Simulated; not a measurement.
**From PBEsol to G0W0: PtS2 (1T monolayer)**

Aim: the quasiparticle gap of PtS2 (1T monolayer), starting from PBEsol.

Program: an electronic-structure code. Level of theory: PBEsol, then G0W0 on it, plane waves, PAW. Results are calculated unless marked as measured.

## (1) The structure

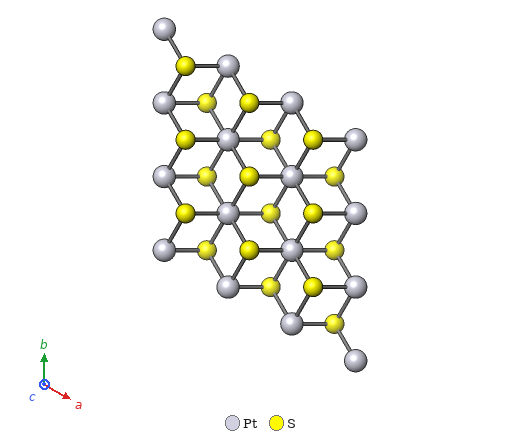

Start, viewed from above; platinum light grey, sulfur yellow. 3×3×1 cells are drawn. Some periodic images of atoms are drawn too.

The cell holds 3 atoms: 1 Pt and 2 S. Cell: a = 3.621 Å, b = 3.621 Å, c = 33.100 Å, α = 90.0°, β = 90.0°, γ = 120.0°. Vacuum lies along c.

The start is a generated structure, not a measured one. Spin-orbit coupling is left out unless a step names it. The Coulomb interaction is cut off across the vacuum.

## (2) Relaxing the structure

Gaps follow bond lengths, so the structure is brought to rest first.

This step: DFT, PBEsol, plane waves, PAW; PAW set soft_1.

The input, input.yaml:

```yaml
crystal:
  lattice:
    - [3.6207302, 0.0, 0.0]
    - [-1.8103651, 3.1356443334, 0.0]
    - [0.0, 0.0, 33.1]
  atoms:
    - { symbol: Pt, position: [0.0, 0.0, 0.5] }
    - { symbol: S, position: [0.3333333333, 0.6666666667, 0.5444483495] }
    - { symbol: S, position: [0.6666666667, 0.3333333333, 0.4555516505] }
  periodic: [true, true, false]
kpoints:
  mp_grid: { grid: [6, 6, 1] }
hamiltonian:
  xc: pbesol
  pseudopotentials: { kind: paw, paw: { folder: soft_1 }, xc_functional: pbe }
scf:
  occupations: { method: fermi_dirac, width: 0.02 }
relax:
  f_tol: 0.01
  max_steps: 100
  cell: {}
output:
  write_density: true
  write_potential: true
  elf: true
  volumetric_format: npy
```

The run is started by

```bash
$ dft run input.yaml --threads 8 --pin off --max-ram 17510MiB --backend cpu --events-out ev --progress --plain --runs-dir out
```

Numbers of over 12 decimals in the logs are rounded to 6 here.

The log of the run:

```text
Engine: dft, x86_64-unknown-linux-gnu
Pseudopotentials: kind: paw
Pseudopotential: Pt, paw, valence charge 18, recommended cutoff 420 eV (normal), soft_1/Pt.paw
Pseudopotential: S, paw, valence charge 6, recommended cutoff 420 eV (normal), soft_1/S.paw
Functional definition: PBEsol
  exchange = pbesol_x
  correlation = pbesol_c
Crystal: 3 atoms, lattice volume = 375.795 Å³
Basis set: ecut = 420 eV, 7251 PW (Γ), exchange–correlation on 50×50×450 points (8 copies of the dense FFT grid, shifted against one another)
Bands: 19, of which v1, the nominal top of the filled ones, is band 15 counted from 1 (14 counted from 0)
Symmetry: 12 space group operations
Space group: P-3m1 (ITA 164), of the structure as read, at distance tolerance 7.2e-5 Å
k-points: 7 of 36
Non-local potential: Pt, projectors of the file, l = 0: 3, l = 1: 2, l = 2: 2, l = 3: 1
Non-local potential: S, projectors of the file, l = 0: 2, l = 1: 2, l = 2: 1
PAW form: soft (Blöchl's): semilocal exchange-correlation on the pseudo side does not see the compensation charge
PAW frozen core: Pt, regenerated for the run's functional, and the local potential with it (the file was generated under x = pbe(κ = 0.804, μ = 0.219515), c = pbe(β = 0.066725))
PAW frozen core: S, regenerated for the run's functional, and the local potential with it (the file was generated under x = pbe(κ = 0.804, μ = 0.219515), c = pbe(β = 0.066725))
PAW one-centre angular grid: Pt, 590 points (default); XC on 64 Gauss nodes
PAW one-centre angular grid: S, 110 points (default); XC on 64 Gauss nodes
Initial density: superposition of atomic densities (neutral atoms: chi_scale 0, normalization atom)
Initial wavefunctions: pseudopotential atomic-orbital guess
Functional: x = pbesol(κ = 0.804, μ = 0.123457), c = pbesol(β = 0.046)
SCF iter   1: F=—  HF=-14156.658492 eV  |F-HF|=—  |Δ(HF+E_count)|=         —  Δρ=3.96e-2  dr2=7.48e0  ethr=3.10e-3  ⟨swp⟩=16.9  Hψ=1273  notcnv=0
preconditioner: auto → Resta (q_TF=auto, 1.790 Å⁻¹)  ε∞=2.2  [insulator: Δε(μ)=1.557 eV  Ē_g=8.103 eV  σ=0.020 eV  W_gap=1.00  n_scr=18 (ndim 8)  ℏωp=9.0 eV  f_vac=0.792  D(μ)=0.00/eV (n_scr^D=0)  ε∞_Penn≈2.2  vacuum switching on, ρ_ref=4.8e-3 e/Å³]
SCF iter   2: F=—  HF=-14156.768599 eV  |F-HF|=—  |Δ(HF+E_count)|=   1.10e-1  Δρ=3.12e-2  dr2=8.10e0  ethr=3.10e-3  ⟨swp⟩=5.4  Hψ=496  notcnv=0
SCF iter   3: F=—  HF=-14155.391795 eV  |F-HF|=—  |Δ(HF+E_count)|=    1.38e0  Δρ=8.91e-3  dr2=1.16e-1  ethr=3.10e-3  ⟨swp⟩=4.6  Hψ=423  notcnv=0
SCF iter   4: F=—  HF=-14155.369298 eV  |F-HF|=—  |Δ(HF+E_count)|=   2.25e-2  Δρ=1.65e-3  dr2=2.23e-2  ethr=3.85e-4  ⟨swp⟩=4.6  Hψ=374  notcnv=0
SCF iter   5: F=—  HF=-14155.365518 eV  |F-HF|=—  |Δ(HF+E_count)|=   3.78e-3  Δρ=2.12e-4  dr2=1.91e-4  ethr=7.43e-5  ⟨swp⟩=3.3  Hψ=282  notcnv=0
SCF iter   6: F=—  HF=-14155.365593 eV  |F-HF|=—  |Δ(HF+E_count)|=   7.50e-5  Δρ=7.77e-5  dr2=1.92e-5  ethr=6.36e-7  ⟨swp⟩=3.4  Hψ=327  notcnv=0
SCF iter   7: F=—  HF=-14155.365589 eV  |F-HF|=—  |Δ(HF+E_count)|=   3.41e-6  Δρ=2.96e-5  dr2=7.15e-6  ethr=6.40e-8  ⟨swp⟩=3.1  Hψ=257  notcnv=0
SCF iter   8: F=—  HF=-14155.365589 eV  |F-HF|=—  |Δ(HF+E_count)|=   7.34e-7  Δρ=5.35e-6  dr2=2.05e-7  ethr=2.38e-8  ⟨swp⟩=2.1  Hψ=211  notcnv=0
SCF iter   9: F=-14155.365589 eV  HF=-14155.365589 eV  |F-HF|=1.53e-8  |Δ(HF+E_count)|=   1.05e-8  Δρ=1.29e-6  dr2=1.98e-8  ethr=3.33e-10  ⟨swp⟩=15.1  Hψ=1293  notcnv=0
SCF 1 converged in 9 iterations: F = -14155.365589 eV  dr2 = 1.98e-8
  greatest PAW one-centre occupation: 1.000 electrons in one spin orbital (limit 2), on the Pt atom at site 0 (counted from 0), in its partial waves of l = 0
relax step   1: F+E_penalty+E_count = -14155.36558855 eV  Δ(F+E_penalty+E_count) = +0.000e0 eV  max|allowed force component| = 2.909e0 eV/Å  Δτ_max = 0.0000 Å  P = -9.483 N/m  Ω = 375.795 Å³  fix = [c, alpha, beta]  reactions: c -0.000 N/m  (9 SCF iters, dr2 threshold 1.00e-7 eV, accepted)
[...]
relax step   2: F+E_penalty+E_count = -14156.26706255 eV  Δ(F+E_penalty+E_count) = -9.015e-1 eV  max|allowed force component| = 1.064e0 eV/Å  Δτ_max = 0.1980 Å  P = -4.671 N/m  Ω = 369.882 Å³  energy of the carried Pulay correction = +1.747e-4 eV  fix = [c, alpha, beta]  reactions: c -0.000 N/m  (7 SCF iters, dr2 threshold 3.00e-7 eV, accepted)
[...]
relax step   3: F+E_penalty+E_count = -14156.35771741 eV  Δ(F+E_penalty+E_count) = -9.065e-2 eV  max|allowed force component| = 5.927e-1 eV/Å  Δτ_max = 0.0935 Å  P = +2.288 N/m  Ω = 356.061 Å³  energy of the carried Pulay correction = +5.942e-4 eV  fix = [c, alpha, beta]  reactions: c +0.000 N/m  (7 SCF iters, dr2 threshold 3.00e-7 eV, accepted)
[...]
relax step   4: F+E_penalty+E_count = -14156.38334532 eV  Δ(F+E_penalty+E_count) = -2.563e-2 eV  max|allowed force component| = 5.342e-2 eV/Å  Δτ_max = 0.0362 Å  P = -0.363 N/m  Ω = 359.814 Å³  energy of the carried Pulay correction = +4.787e-4 eV  fix = [c, alpha, beta]  reactions: c -0.000 N/m  (6 SCF iters, dr2 threshold 3.00e-7 eV, accepted)
[...]
relax step   5: F+E_penalty+E_count = -14156.38382198 eV  Δ(F+E_penalty+E_count) = -4.767e-4 eV  max|allowed force component| = 5.909e-4 eV/Å  Δτ_max = 0.0011 Å  P = -0.044 N/m  Ω = 358.817 Å³  energy of the carried Pulay correction = +5.093e-4 eV  fix = [c, alpha, beta]  reactions: c -0.000 N/m  (4 SCF iters, dr2 threshold 1.97e-7 eV, accepted)
[...]
relax step   6: F+E_penalty+E_count = -14156.38309377 eV  Δ(F+E_penalty+E_count) = +7.282e-4 eV  max|allowed force component| = 1.832e-4 eV/Å  Δτ_max = 0.0000 Å  P = -0.037 N/m  Ω = 358.817 Å³  fix = [c, alpha, beta]  reactions: c -0.000 N/m  stress off target by 3.74e-2 N/m on what of the cell is left free  SCF on the basis re-selected at this cell (its energy is not comparable with the rows above)  (7 SCF iters)
basis re-selected at this cell: Δ(F+E_penalty+E_count) = +7.282e-4 eV, ΔP = +0.007 N/m vs the last step (what re-selecting the basis moved, of the pressure what is left beyond the Pulay correction that the steps carried, after the strain that the cell walked since its last selection, with what the two solves' SCF thresholds leave and, on support functions, any second-order correction that the steps lacked; it is no measure of the basis error at this ecutwfc). The dense FFT grid was sized anew with the basis: this SCF ran on 24×24×225 points, the steps before it on 25×25×225, so part of this shift can come from that change (see relax.cell in the input reference). [rest of the remark cut]
SCF converged after 7 iterations
Free energy (F): -14156.383094 eV
Harris-Foulkes:  -14156.383094 eV  (|F-HF|=7.28e-12)
Internal energy: -14156.383094 eV  (E = F + TS)
E sigma→0 (E₀):  -14156.383094 eV
Fermi energy:    -5.319939 eV
--- Per-component energies (eV) ---
  E_band       = -811.124837
  E_kinetic    = 805.932818
  E_local      = -56629.718011  (includes V_loc(G=0)·N_el)
  E_nonlocal   = 275.609960
  E_hartree    = 27755.738047
  E_xc         = -406.389658
  E_vxc        = -435.196636  (∫ρ·V_xc dr)
  E_paw        = -10530.038517  (= ΣΔE_a)
  E_vpaw       = -339.230180  (= ΣTr[D̂ρ^β])
  E_aug_tail   = 0.001110  (compensation charges beyond the density's cutoff)
  E_ewald      = 24572.070228
  E_core_change = 0.410930  (= ΣΔE_core)
  E_smearing   = -0.000000  (= −TS)
  E_closure    = -0.000000  (closes the sum)
  Σ components = -14156.383094   (vs F -14156.383094, Δ=0.00e0)
--- Forces (eV/Å), atoms counted from 1 ---
  atom   1  Pt     0.00000000     0.00000000     0.00000000
  atom   2  S     -0.00000000    -0.00000000    -0.00018319
  atom   3  S      0.00000000     0.00000000     0.00018319
  max |Σ_I F_I| component: 2.71e-20 eV/Å
--- 2D stress c σ (N/m, compression-positive) ---
       -0.037365      -0.000000      -0.000000
       -0.000000      -0.037365       0.000000
       -0.000000       0.000000      -0.000000
  P = ½ c Tr σ = -0.0374 N/m
--- Band table (eV; the first three rows and the last of 7) ---
  k-point 0: bands = [... 11 lower, -7.1468, -7.0706, -6.6449, -6.6449, -3.0376, -3.0376, -0.8506, -0.6590]
  k-point 1: bands = [... 11 lower, -8.1296, -6.6303, -6.5821, -6.3822, -4.2901, -3.4029, -0.1541, 0.0061]
  k-point 2: bands = [... 11 lower, -8.5497, -7.5571, -7.2630, -6.7988, -4.1616, -3.4385, -0.6922, 1.0322]
  k-point 6: bands = [... 11 lower, -8.9540, -8.7064, -7.0980, -7.0980, -4.1763, -4.1763, 0.6042, 2.6435]
--- Relaxed structure (5 steps of the walk, 5 accepted, 1 SCFs on fresh bases) ---
  F+E_penalty+E_count = -14156.38309377 eV   max|allowed force component| = 1.832e-4 eV/Å   (the final SCF, on the basis selected at the relaxed cell)
  cell:  # Å, volume = 358.8166 Å³
    - [3.537993, 0.0, 0]
    - [-1.768996, 3.063992, 0]
    - [0, 0, 33.1]
  atoms:
    - { symbol: Pt, position: [0, 0, 0.5] }
    - { symbol: S, position: [0.333333, 0.666667, 0.536703] }
    - { symbol: S, position: [0.666667, 0.333333, 0.463297] }
```

Run time: 3.5 s. Hardware: 8 threads of INTEL XEON PLATINUM 8581C at 2.10GHz (Emerald Rapids), shared host; peak memory 0.69 GiB; 20 s of CPU time.

Relaxation path:

```
step  energy less that of the first step (eV)  largest force component (eV/Å)  volume (Å³)
   1                                   0.0000                          2.9087       375.79
   2                                  -0.9015                          1.0643       369.88
   3                                  -0.9921                          0.5927       356.06
   4                                  -1.0178                          0.0534       359.81
   5                                  -1.0182                          0.0006       358.82
  6*                                  -1.0175                          0.0002       358.82
```

Relaxation steps marked * repeat the geometry before them on a plane-wave basis chosen anew for their cell, so energy and pressure can jump there.

Forces are held to the 12 operations that the run works with; a distortion that breaks them can't arise in this run.

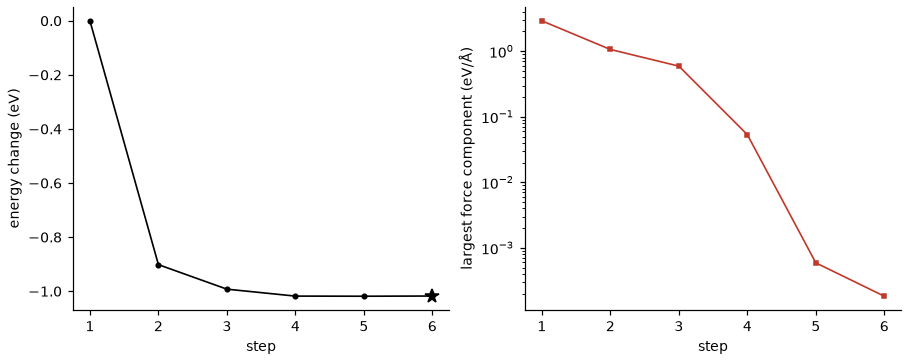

Energy and largest force along the relaxation. Stars mark steps on a basis chosen anew.

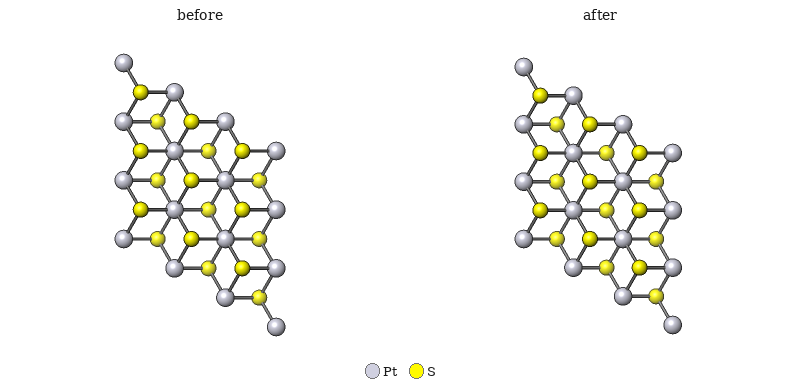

Before and after, at one scale.

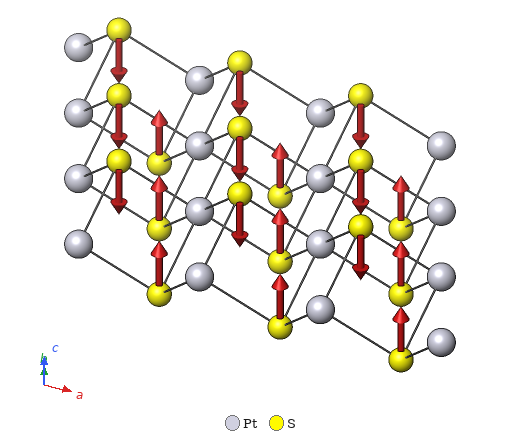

Displacements in the relaxation, exaggerated, measured against the changing cell; the longest in the cell stands for 0.26 Å. 3×3×1 cells are drawn. Some periodic images of atoms are drawn too.

```
cell as run  before  after  change
      a (Å)   3.621  3.538  -2.3 %
      b (Å)   3.621  3.538  -2.3 %
```

The atoms that moved most (Å, along periodic axes as changes of fractional coordinates times the final cell, across vacuum about the mean position):

```
atom     dx     dy      dz  length
  S3  0.000  0.000   0.256   0.256
  S2  0.000  0.000  -0.256   0.256
```

Final coordinates:

```
Pt S
1.0
     3.53799    0.00000    0.00000
    -1.76900    3.06399    0.00000
     0.00000    0.00000   33.10000
Pt S
1 2
Direct
  0.00000 0.00000 0.50000
  0.33333 0.66667 0.53670
  0.66667 0.33333 0.46330
```

## (3) Bands along the symmetry lines

Levels along a band path, at the cheap level, show where the edges lie and whether the meshes to come will hold them.

The cell differs from the one that the last finished run ended in (c 33.100 → 28.100 Å).

The input, input.yaml:

```yaml
crystal:
  lattice:
    - [3.5379929514, 0.0, 0.0]
    - [-1.7689964757, 3.0639917743, 0.0]
    - [0.0, 0.0, 28.1]
  atoms:
    - { symbol: Pt, position: [0.0, 0.0, 0.5] }
    - { symbol: S, position: [0.3333333333, 0.6666666667, 0.5432342629] }
    - { symbol: S, position: [0.6666666667, 0.3333333333, 0.4567657371] }
  periodic: [true, true, false]
kpoints:
  mp_grid: { grid: [6, 6, 1] }
  band_path:
    path:
      - [0, 0, 0]
      - [0.5, 0, 0]
      - [0.3333333333333, 0.3333333333333, 0]
      - [0, 0, 0]
    npoints: 10
hamiltonian:
  xc: pbesol
  pseudopotentials: { kind: paw, paw: { folder: soft_1 }, xc_functional: pbe }
scf:
  occupations: { method: fermi_dirac, width: 0.02 }
  n_extra_bands: 5
output:
  eigenvalues: true
  forces: true
  stress: true
  write_density: true
  write_potential: true
  elf: true
  volumetric_format: npy
```

The log of the run:

```text
[...]
Crystal: 3 atoms, lattice volume = 304.615 Å³
Basis set: ecut = 420 eV, 5919 PW (Γ), exchange–correlation on 48×48×384 points (8 copies of the dense FFT grid, shifted against one another)
Bands: 20, of which v1, the nominal top of the filled ones, is band 15 counted from 1 (14 counted from 0)
Symmetry: 12 space group operations
[...]
k-points: 7 of 36
[...]
SCF iter   1: F=—  HF=-14157.734251 eV  |F-HF|=—  |Δ(HF+E_count)|=         —  Δρ=4.31e-2  dr2=6.69e0  ethr=3.10e-3  ⟨swp⟩=17.0  Hψ=1465  notcnv=0
[...]
SCF iter   8: F=-14156.383098 eV  HF=-14156.383098 eV  |F-HF|=1.64e-8  |Δ(HF+E_count)|=   2.12e-7  Δρ=4.14e-6  dr2=4.61e-8  ethr=3.33e-10  ⟨swp⟩=29.7  Hψ=1830  notcnv=0
SCF 1 converged in 8 iterations: F = -14156.383098 eV  dr2 = 4.61e-8
[...]
NSCF: frozen V_eff on 31 k-points
WARN: The output density's exchange-correlation potential varies sharply where the density is thin. Do not read a vacuum level from v_tot or v_xc, or from such a field of the output density. On a cell that repeats whose density bears no net charge and no dipole along the vacuum's axis use v_es (v_loc + v_h of the components); under efield.dipole_correction with no amplitude use v_es + v_field, which holds any externa [...]
SCF converged after 8 iterations
Free energy (F): -14156.383098 eV
[...]
Internal energy: -14156.383098 eV  (E = F + TS)
E sigma→0 (E₀):  -14156.383098 eV
Fermi energy:    -5.320123 eV
[...]
--- Forces (eV/Å), atoms counted from 1 ---
  atom   1  Pt     0.00000000     0.00000000     0.00000000
  atom   2  S     -0.00000000     0.00000000    -0.00018453
  atom   3  S      0.00000000    -0.00000000     0.00018453
  max |Σ_I F_I| component: 2.71e-20 eV/Å
--- 2D stress c σ (N/m, compression-positive) ---
       -0.037237      -0.000000      -0.000000
       -0.000000      -0.037237      -0.000000
        0.000000       0.000000       0.000000
  P = ½ c Tr σ = -0.0372 N/m
--- Band table (eV; the first three rows and the last of 7) ---
  k-point 0: bands = [... 11 lower, -7.1470, -7.0708, -6.6450, -6.6450, -3.0377, -3.0377, -0.8503 (-0.8507°), -0.6586, ... 1 higher]
  k-point 1: bands = [... 11 lower, -8.1298, -6.6304, -6.5823, -6.3824, -4.2903, -3.4031, -0.1527 (-0.1544°), 0.0095, ... 1 higher]
  k-point 2: bands = [... 11 lower, -8.5499, -7.5573, -7.2632, -6.7990, -4.1618, -3.4387, -0.6923, 1.0324, ... 1 higher]
  k-point 6: bands = [... 11 lower, -8.9543, -8.7066, -7.0982, -7.0982, -4.1765, -4.1765, 0.6040, 2.6434, ... 1 higher]
  ° read free of the cell's end (the report's vacuum.weakly_bound_levels)
```

The job ended after 1.3 s (8 threads; peak memory 0.63 GiB; 7 s of CPU time).

Reading the cycles: dr2 is the Hartree energy of the density residual (eV), the measure of convergence; HF is the Harris–Foulkes estimate of the energy, which meets the free energy F at convergence.

This step gave:

| Quantity | Value |
| --- | --- |
| filled bands | 15 |
| gap | 1.781 eV |
| valence top at | k = (0.167, 0.167, 0.000) |
| conduction bottom at | k = (0.250, 0.000, 0.000) |
| least direct gap | 1.935 eV |
| cell height | 28.1 Å |
| thickness between outer atoms | 2.430 Å |
| ionisation potential (top face) | 6.351 eV |
| electron affinity (top face) | 4.570 eV |

The gap is indirect, with the least direct gap 0.15 eV higher.

Electronic bands along the path, in eV, zero at the top of the highest nominally filled band:

```
point  band 12  band 13  band 14  band 15  band 16  band 17  band 18  band 19
    Γ    -0.80    -0.72    -0.29    -0.29     3.31     3.31     5.50     5.69
    M    -2.22    -2.12    -1.75    -1.44     2.90     3.08     5.51     6.62
    K    -2.60    -2.36    -0.75    -0.75     2.17     2.17     6.96     8.99
    Γ    -0.80    -0.72    -0.29    -0.29     3.31     3.31     5.50     5.69
```

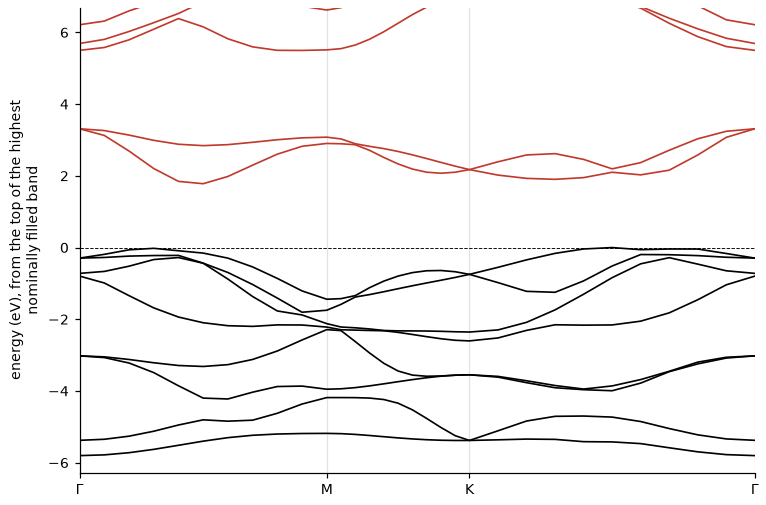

Electronic bands along the path; lines of filled and empty bands in two colours.

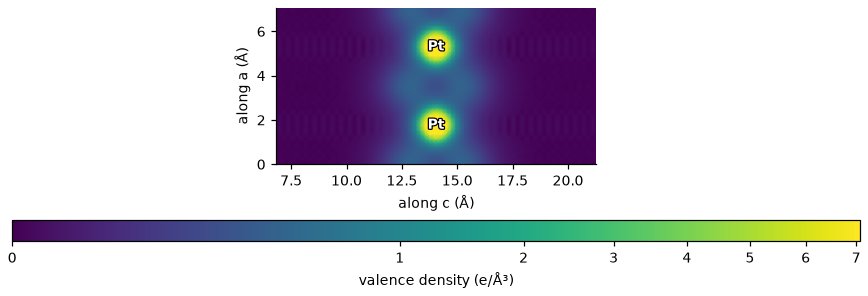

Valence density in the ca plane at fractional y = 0.000, with atoms of Pt within 0.2 Å of it. It is the smooth field of the valence electrons, not physical close to the nuclei. The map starts off the cell's origin, so that atoms lie inside it. The colour scale is stretched toward low values. The far vacuum is left out of the map.

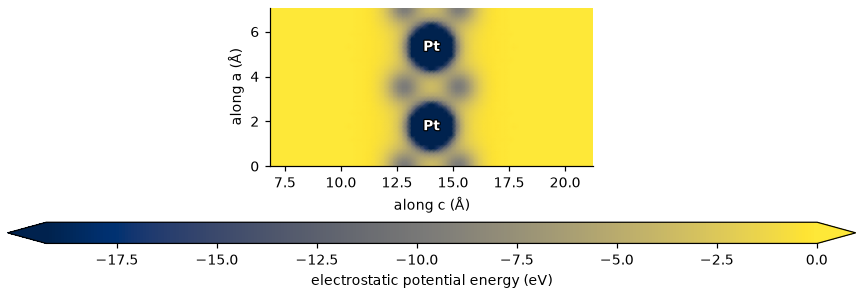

Electrostatic potential energy in the ca plane at fractional y = 0.000, with atoms of Pt within 0.2 Å of it. With pseudopotentials it is smooth inside the atoms' cores, unlike the true potential. The map starts off the cell's origin, so that atoms lie inside it. The far vacuum is left out of the map.

(Continued in part 2 of 2.)

[Paths, hosts, dates, memory and timing lines, banners, echoed tables and standing remarks are left out of the program output.]

[Logs are printed without paths, hosts, clocks, repeated set-up lines and the standing remarks that a program may print on its own settings, such as how far it seeks lower states.]

[Runs of the session that timed out or met a known fault of the program may be left out.]

[Cells called generated may have been cut or substituted from an entry of the Crystallography Open Database or the Materials Project.]

[Hosts, paths, dates, database ids (printed as entryN), source tags and the programs' standing remarks are cut or masked in the printed files.]
